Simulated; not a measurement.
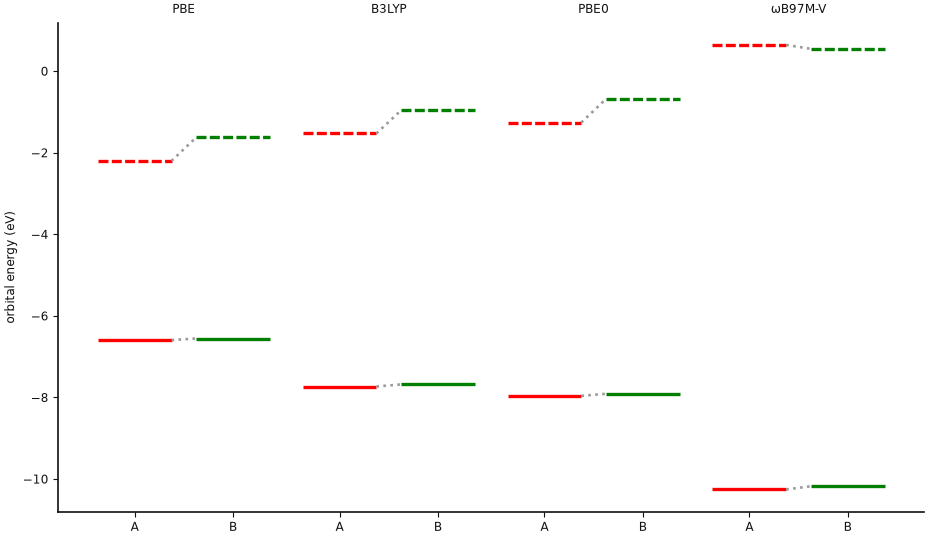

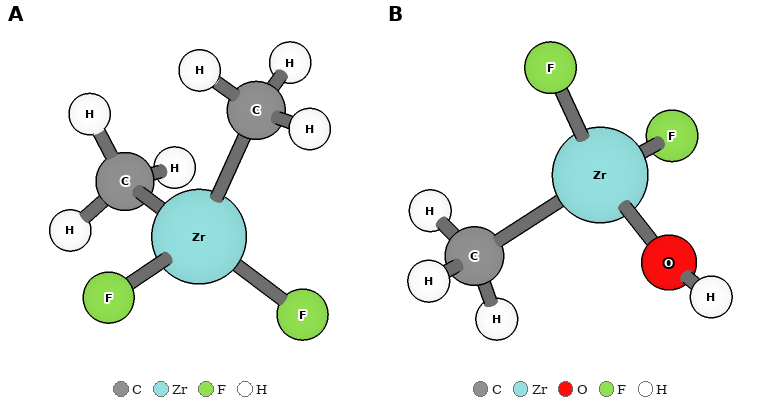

One change: A, C₂H₆F₂Zr (SMILES [CH3][Zr]([CH3])([F])[F]), becomes B, CH₄F₂OZr (SMILES [CH3][Zr]([OH])([F])[F]). CH₃ on Zr is replaced by OH. HOMO (solid) and LUMO (dashed) computed in def2-TZVPP at PBE0-D4/def2-TZVP geometries, both minima by their frequencies, gas phase. Empty levels above zero depend strongly on the basis.

What does the change do to HOMO and LUMO?

Answer. PBE: the HOMO rises by 0.04 eV, the LUMO rises by 0.58 eV, and the separation goes from 4.39 to 4.93 eV. B3LYP: the HOMO rises by 0.05 eV, the LUMO rises by 0.57 eV, and the separation goes from 6.20 to 6.72 eV. PBE0: the HOMO rises by 0.05 eV, the LUMO rises by 0.58 eV, and the separation goes from 6.70 to 7.23 eV. ωB97M-V: the HOMO rises by 0.08 eV, the LUMO falls by 0.10 eV, and the separation goes from 10.90 to 10.73 eV.

Do the functionals agree on the effect?

Answer. Not on every direction; the HOMO shift lies between 0.04 and 0.08 eV and the LUMO shift between −0.10 and 0.58 eV, while the separations themselves differ by up to 6.5 eV between functionals.

Caveats: core potentials past krypton.
